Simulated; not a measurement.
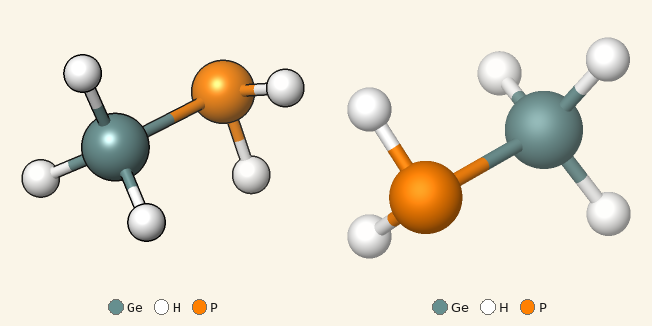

(Drawn from a calculation with the program.)

Both panels show the same species.

Identify the structure.

It has 7 atoms: 1 germanium, 5 hydrogen and 1 phosphorus (GeH5P). This geometry has Cs symmetry. Coordination: 1 Ge tetrahedral; 1 P trigonal pyramidal.

Cost: the PBE0-D4/def2-TZVP relaxation behind this (7 atoms in its input) took 24 s of wall time on 4 threads of AMD EPYC. The host was shared with other jobs. The program was a development build.
